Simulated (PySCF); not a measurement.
Geometry relaxation, with input and output: CH8OSi2

The run: geometry relaxation of CH8OSi2. Method and program: RKS PBE0-D4/def2-TZVP, density fitting (PySCF 2.14.0).

The geometry is a transition state displaced along its imaginary mode. The reaction was set up to form Si1–H3 and Si1–O4 and to break H3–O4 (atoms counted from 1 in the order of the input); sticks are drawn by distance alone.

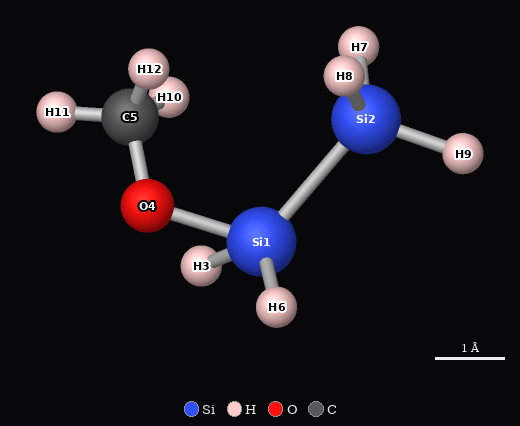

**Figure 1.** The structure as given in the input (ball-and-stick view, seen at a tilt; atoms are numbered from 1 in the order of the input).

**The input**
```python
import json, numpy as np
from pyscf import gto, scf, dft, mp, cc
EV, BOHR = 27.211386245988, 0.529177210903
mol = gto.M(atom="""
Si -1.301608 -0.297527 0.162629
Si 0.545067 -1.801019 0.100745
H -1.855256 0.692477 -0.770590
O -0.798410 1.358456 0.327815
C 0.396968 1.701903 -0.278269
H -2.030800 -0.684206 1.461146
H 1.403428 -1.536298 -1.075923
H 1.390842 -1.620112 1.332682
H 0.077908 -3.218565 0.055066
H 0.528745 1.259405 -1.287434
H 0.417116 2.784092 -0.376164
H 1.225798 1.361195 0.348398
""", basis="def2-tzvp", charge=0, spin=0, max_memory=8670, verbose=0)
def mean_field(mol, dm=None):
    mf = dft.RKS(mol, xc="pbe0").density_fit()
    mf.conv_tol = 1e-9; mf.grids.level = 4
    mf.kernel(dm0=dm)
    if not mf.converged: mf = mf.newton().run(mf.mo_coeff, mf.mo_occ)
    assert mf.converged
    return mf
def d4(mol):
    from pyscf.dispersion.dftd4 import DFTD4Dispersion
    real = gto.M(atom=[(mol.atom_pure_symbol(i), mol.atom_coord(i)) for i in range(12)], unit='B', charge=mol.charge, spin=None, basis='def2-svp', verbose=0)
    r = DFTD4Dispersion(real, xc="pbe0", atm=True).get_dispersion(grad=True); return r["energy"], r["gradient"]
def energy_and_gradient(mol, dm=None):
    mf = mean_field(mol, dm); e, g = d4(mol)
    return mf, (mf.e_tot + e) * EV, (mf.nuc_grad_method().kernel()[:12] + g) * EV / BOHR
out = {}
# rational-function steps on a BFGS-updated Hessian; the first Hessian (eV/A^2) comes from GFN2-xTB
H = np.load("h0.npy"); x = mol.atom_coords(unit="A").ravel(); dm = old = None; trust = 0.2; steps = []
for it in range(90):
    mol.set_geom_(x.reshape(-1, 3), unit="A"); mf, e, g = energy_and_gradient(mol, dm); g = g.ravel(); dm = mf.make_rdm1()
    print(f"relax step {it + 1}: E = {e:.6f} eV, largest force component {abs(g).max():.4f} eV/A", flush=True); steps.append([e, x.reshape(-1, 3).tolist(), (-g).reshape(-1, 3).tolist()])
    if abs(g).max() < 0.008: out['converged'] = True; break
    if old is not None:
        s, z = x - old[0], g - old[1]
        if s @ z > 1e-8: H = H + np.outer(z, z) / (s @ z) - np.outer(H @ s, H @ s) / (s @ H @ s)
        trust = max(0.03, trust / 2) if e > old[2] + 1e-4 else min(0.35, trust * 1.3)
    w, V = np.linalg.eigh(H); w = np.maximum(abs(w), 0.08); f = V.T @ g; M = np.diag(np.append(w, 0.0)); M[-1, :-1] = M[:-1, -1] = f
    dx = V @ (-f / (w - np.linalg.eigvalsh(M)[0])); big = np.linalg.norm(dx.reshape(-1, 3), axis=1).max(); dx *= min(1, trust / big)
    old = (x, g, e); x = x + dx
out.update(energy=e, forces=steps[-1][2], positions=steps[-1][1], steps=steps)
out['s2'] = mf.spin_square()[0]; out['nelec'] = mol.nelec
print(f"Total energy {out['energy']:.6f} eV, <S^2> {out['s2']:.4f}")
json.dump(out, open("out.json", "w"), default=float)
```

Command:
```bash
OMP_NUM_THREADS=4 python run.py
```

**The program's output**
```
relax step 1: E = -18959.651974 eV, largest force component 1.9185 eV/A
relax step 2: E = -18960.639342 eV, largest force component 2.0335 eV/A
relax step 3: E = -18961.407444 eV, largest force component 1.3151 eV/A
relax step 4: E = -18961.603273 eV, largest force component 1.2275 eV/A
relax step 5: E = -18961.691604 eV, largest force component 1.2153 eV/A
relax step 6: E = -18961.749744 eV, largest force component 0.9032 eV/A
relax step 7: E = -18961.749739 eV, largest force component 0.6683 eV/A
relax step 8: E = -18961.783455 eV, largest force component 0.3256 eV/A
relax step 9: E = -18961.771974 eV, largest force component 0.5957 eV/A
relax step 10: E = -18961.791999 eV, largest force component 0.1333 eV/A
relax step 11: E = -18961.789615 eV, largest force component 0.3450 eV/A
relax step 12: E = -18961.795432 eV, largest force component 0.1014 eV/A
relax step 13: E = -18961.796544 eV, largest force component 0.0915 eV/A
relax step 14: E = -18961.798593 eV, largest force component 0.1339 eV/A
relax step 15: E = -18961.801184 eV, largest force component 0.0654 eV/A
relax step 16: E = -18961.803408 eV, largest force component 0.0587 eV/A
relax step 17: E = -18961.804783 eV, largest force component 0.1023 eV/A
relax step 18: E = -18961.806008 eV, largest force component 0.0779 eV/A
relax step 19: E = -18961.806517 eV, largest force component 0.1598 eV/A
relax step 20: E = -18961.807858 eV, largest force component 0.0667 eV/A
relax step 21: E = -18961.808609 eV, largest force component 0.0875 eV/A
relax step 22: E = -18961.809549 eV, largest force component 0.0554 eV/A
relax step 23: E = -18961.810086 eV, largest force component 0.0661 eV/A
relax step 24: E = -18961.810745 eV, largest force component 0.0317 eV/A
relax step 25: E = -18961.811237 eV, largest force component 0.0219 eV/A
relax step 26: E = -18961.811607 eV, largest force component 0.0615 eV/A
relax step 27: E = -18961.811952 eV, largest force component 0.0294 eV/A
relax step 28: E = -18961.812164 eV, largest force component 0.0178 eV/A
relax step 29: E = -18961.812303 eV, largest force component 0.0173 eV/A
relax step 30: E = -18961.812397 eV, largest force component 0.0183 eV/A
relax step 31: E = -18961.812456 eV, largest force component 0.0124 eV/A
relax step 32: E = -18961.812506 eV, largest force component 0.0090 eV/A
relax step 33: E = -18961.812569 eV, largest force component 0.0111 eV/A
relax step 34: E = -18961.812636 eV, largest force component 0.0110 eV/A
relax step 35: E = -18961.812691 eV, largest force component 0.0071 eV/A
```

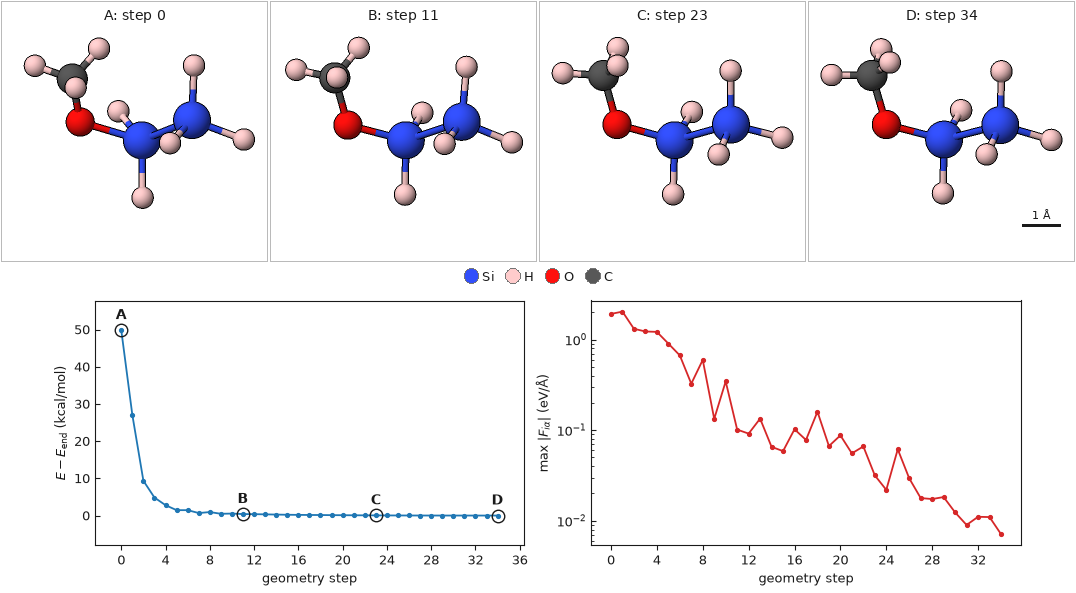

**Figure 2.** Frames of the relaxation (ball-and-stick view, seen at a tilt) above the curves, on which the letters mark them (the first geometry is step 0 here and step 1 in the log).

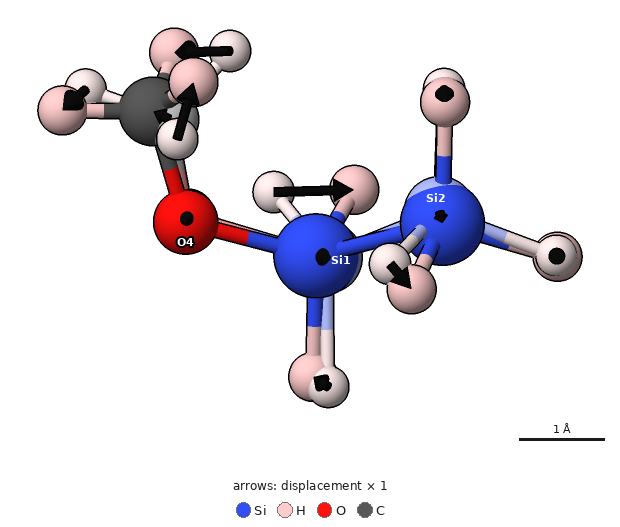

**Figure 3.** Start (faint) and end (solid) with the displacements as black arrows, at true length (ball-and-stick view, seen at a tilt). The two geometries are laid on each other by the best rigid fit. After 34 geometry steps the energy has fallen by 49.8 kcal/mol. The largest force component goes from 1.9 to 0.0071 eV/Å. The largest move after the best rigid fit is that of H3, 0.96 Å. By element the largest moves are H 0.96 Å, O 0.37 Å, C 0.22 Å, Si 0.22 Å. Among the contacts that change: Si1–O4 1.739 → 1.648 Å, Si1–H6 1.539 → 1.484 Å, Si1–Si2 2.382 → 2.351 Å, Si1–H3 1.469 → 1.494 Å. Among the angles that change: H3–Si1–O4 61.8° → 110.3°, Si2–Si1–H3 134.5° → 108.2°, H3–Si1–H6 121.8° → 109.1°. (Atoms are counted from 1 in the order of the input.)

```
Total energy -18961.812691 eV, <S^2> 0.0000
```

**Trajectory as extended XYZ (Å, eV, eV/Å), 9 of the 35 frames kept, from step=1 to step=35**
```
12
Properties=species:S:1:pos:R:3:forces:R:3 step=1 energy=-18959.65197
Si   -1.3016   -0.2975    0.1626    0.2743   1.1005   1.1265
Si    0.5451   -1.8010    0.1007   -0.0662   0.0622  -0.0479
H    -1.8553    0.6925   -0.7706   -1.8490  -1.8236  -1.8780
O    -0.7984    1.3585    0.3278    0.8964  -0.0912   1.9185
C     0.3970    1.7019   -0.2783    0.3826   0.0405  -0.0683
H    -2.0308   -0.6842    1.4611    0.0855   0.1977  -0.7716
H     1.4034   -1.5363   -1.0759    0.0779  -0.0360  -0.1030
H     1.3908   -1.6201    1.3327   -0.2673   0.0280  -0.1763
H     0.0779   -3.2186    0.0551   -0.0181   0.1256   0.0054
H     0.5287    1.2594   -1.2874   -0.1289   0.0777   0.1515
H     0.4171    2.7841   -0.3762    0.2385   0.1864  -0.0528
H     1.2258    1.3612    0.3484    0.3742   0.1317  -0.1042
12
Properties=species:S:1:pos:R:3:forces:R:3 step=5 energy=-18961.69160
Si   -1.2404   -0.1693    0.2164   -0.0697   0.9808  -1.2153
Si    0.4566   -1.7438    0.0379    0.1365  -0.3309   0.0288
H    -2.0053   -0.0661   -1.1465    0.5102  -0.0704   0.9169
O    -0.5649    1.3137    0.6010   -0.7555  -0.6848   0.3480
C     0.5445    1.7771   -0.1129   -0.3587   0.0584  -0.4363
H    -2.2069   -0.5133    1.2563   -0.2311  -0.0415   0.3483
H     1.3456   -1.5498   -1.1427   -0.0778   0.0515   0.0115
H     1.2888   -1.6348    1.2623    0.0916  -0.0412   0.0663
H    -0.1136   -3.1196   -0.0260    0.0147   0.0261  -0.0149
H     0.5328    1.3559   -1.1174    0.2368   0.0948  -0.3840
H     0.4974    2.8641   -0.1950    0.0306   0.0225   0.0551
H     1.4664    1.4849    0.3664    0.4727  -0.0649   0.2752
12
Properties=species:S:1:pos:R:3:forces:R:3 step=9 energy=-18961.77197
Si   -1.2005   -0.1508    0.2261   -0.5957  -0.2829  -0.3491
Si    0.4214   -1.8201    0.0061    0.0755  -0.1188  -0.0140
H    -1.9878   -0.0525   -1.0687    0.2694  -0.0188   0.2844
O    -0.5219    1.2855    0.6080    0.0576   0.3005   0.1729
C     0.5688    1.8350   -0.0906    0.0329   0.0694  -0.4966
H    -2.1878   -0.4800    1.2973    0.1738   0.0660  -0.0421
H     1.2781   -1.5818   -1.1892   -0.0002   0.0159   0.0086
H     1.3011   -1.8621    1.2065    0.0019  -0.0054   0.0023
H    -0.2301   -3.1479   -0.1540   -0.0147  -0.0193   0.0006
H     0.5324    1.5830   -1.1786    0.0654   0.1913   0.5906
H     0.5183    2.9311    0.0129    0.1405  -0.3603  -0.0423
H     1.5214    1.4625    0.3228   -0.2063   0.1626  -0.1154
12
Properties=species:S:1:pos:R:3:forces:R:3 step=14 energy=-18961.79859
Si   -1.1953   -0.1290    0.1934   -0.0491  -0.0739  -0.0442
Si    0.3871   -1.8608    0.0481    0.0219   0.0227  -0.0060
H    -1.9122   -0.0404   -1.1163    0.0321  -0.0074   0.0158
O    -0.5134    1.3164    0.5776    0.0471   0.0893   0.0121
C     0.5921    1.8504   -0.1133    0.0640   0.0247  -0.0367
H    -2.1865   -0.4054    1.2604   -0.0239  -0.0111   0.0220
H     1.3228   -1.6236   -1.0882   -0.0090  -0.0123   0.0205
H     1.1891   -1.9727    1.2976   -0.0055   0.0013  -0.0066
H    -0.3134   -3.1527   -0.1850   -0.0074  -0.0164  -0.0094
H     0.5597    1.6226   -1.1902    0.0110   0.0498   0.1339
H     0.5815    2.9385    0.0096    0.0256  -0.1257  -0.0197
H     1.5329    1.4584    0.2997   -0.1067   0.0591  -0.0818
12
Properties=species:S:1:pos:R:3:forces:R:3 step=18 energy=-18961.80601
Si   -1.1818   -0.1182    0.1600   -0.0252  -0.0539   0.0600
Si    0.3812   -1.8759    0.1568   -0.0353   0.0281   0.0012
H    -1.8230   -0.0840   -1.1876    0.0063   0.0139  -0.0294
O    -0.5128    1.3417    0.5224    0.0523   0.0377  -0.0475
C     0.5916    1.8635   -0.1820   -0.0750   0.0459   0.0258
H    -2.2320   -0.3467    1.1847    0.0095  -0.0023  -0.0135
H     1.4401   -1.6374   -0.8603    0.0284   0.0027  -0.0288
H     1.0387   -2.0489    1.4788    0.0035   0.0075   0.0291
H    -0.3226   -3.1390   -0.1942   -0.0086  -0.0237  -0.0041
H     0.4918    1.7330   -1.2656   -0.0340   0.0012  -0.0238
H     0.6595    2.9327    0.0290    0.0001  -0.0276   0.0070
H     1.5211    1.3853    0.1373    0.0779  -0.0296   0.0234
12
Properties=species:S:1:pos:R:3:forces:R:3 step=22 energy=-18961.80955
Si   -1.1752   -0.1196    0.1348   -0.0071  -0.0160   0.0198
Si    0.3778   -1.8833    0.2350   -0.0126   0.0154  -0.0100
H    -1.7643   -0.1072   -1.2385    0.0082   0.0042  -0.0013
O    -0.5057    1.3447    0.4841    0.0152   0.0018  -0.0173
C     0.5852    1.8695   -0.2365    0.0061   0.0277  -0.0035
H    -2.2624   -0.3162    1.1269    0.0105   0.0006  -0.0145
H     1.5041   -1.6511   -0.7119    0.0012  -0.0023   0.0006
H     0.9431   -2.0487    1.6011    0.0015   0.0057   0.0068
H    -0.3018   -3.1488   -0.1568   -0.0027  -0.0069   0.0030
H     0.4305    1.8034   -1.3214   -0.0084   0.0122   0.0365
H     0.6983    2.9225    0.0326   -0.0019  -0.0554  -0.0130
H     1.5150    1.3443    0.0123   -0.0101   0.0129  -0.0074
12
Properties=species:S:1:pos:R:3:forces:R:3 step=27 energy=-18961.81195
Si   -1.1581   -0.1299    0.0860   -0.0053   0.0166  -0.0100
Si    0.3752   -1.8954    0.3010    0.0011  -0.0191   0.0103
H    -1.6727   -0.1228   -1.3167    0.0022  -0.0004  -0.0029
O    -0.4992    1.3342    0.4565   -0.0102  -0.0057   0.0034
C     0.5723    1.8880   -0.2697    0.0007   0.0294   0.0160
H    -2.2957   -0.3142    1.0202   -0.0090   0.0016   0.0072
H     1.5472   -1.7038   -0.5964    0.0127   0.0048  -0.0127
H     0.8721   -2.0086    1.6987    0.0061  -0.0020   0.0089
H    -0.2898   -3.1744   -0.0731   -0.0038   0.0033   0.0007
H     0.3685    1.8996   -1.3469    0.0013   0.0055  -0.0093
H     0.7171    2.9171    0.0656   -0.0039  -0.0277  -0.0071
H     1.5018    1.3336   -0.0978    0.0080  -0.0059  -0.0049
12
Properties=species:S:1:pos:R:3:forces:R:3 step=31 energy=-18961.81246
Si   -1.1495   -0.1329    0.0624    0.0022   0.0045  -0.0017
Si    0.3790   -1.8986    0.3233    0.0014   0.0033  -0.0060
H    -1.6231   -0.1313   -1.3548   -0.0020  -0.0021  -0.0024
O    -0.5036    1.3335    0.4455   -0.0067  -0.0009   0.0020
C     0.5663    1.8997   -0.2736    0.0026   0.0084  -0.0060
H    -2.3133   -0.3146    0.9648   -0.0033  -0.0010   0.0047
H     1.5607   -1.7224   -0.5664   -0.0001   0.0005   0.0011
H     0.8621   -1.9973    1.7270    0.0010   0.0005   0.0046
H    -0.2895   -3.1778   -0.0429   -0.0005  -0.0047   0.0006
H     0.3482    1.9524   -1.3471    0.0028   0.0045   0.0044
H     0.7285    2.9135    0.0965   -0.0007  -0.0124  -0.0012
H     1.4912    1.3277   -0.1355    0.0037  -0.0002  -0.0004
12
Properties=species:S:1:pos:R:3:forces:R:3 step=35 energy=-18961.81269
Si   -1.1559   -0.1397    0.0470    0.0050  -0.0009  -0.0001
Si    0.3916   -1.8871    0.3268    0.0023   0.0024   0.0071
H    -1.6230   -0.1527   -1.3724   -0.0006   0.0004  -0.0011
O    -0.5244    1.3339    0.4267    0.0022   0.0002  -0.0026
C     0.5582    1.9004   -0.2732   -0.0041  -0.0054   0.0002
H    -2.3231   -0.3259    0.9444    0.0021  -0.0015   0.0007
H     1.5726   -1.7047   -0.5627   -0.0011  -0.0008   0.0017
H     0.8741   -1.9656    1.7328   -0.0025   0.0030  -0.0069
H    -0.2583   -3.1798   -0.0262   -0.0022   0.0018  -0.0016
H     0.3456    1.9841   -1.3456    0.0014  -0.0018   0.0004
H     0.7343    2.9013    0.1232    0.0004   0.0045   0.0040
H     1.4741    1.3114   -0.1456   -0.0027  -0.0013  -0.0026
```

**Summary**

- outcome: converged
- total energy: −18961.8127 eV
- largest force (length of the vector) at the end: 0.008 eV/Å
- hardware: 4 threads of Intel Xeon @ 2.50GHz, 180 GiB of memory available, shared host
- wall time: 13 min (CPU time 44 min)
- peak memory: 1.7 GiB
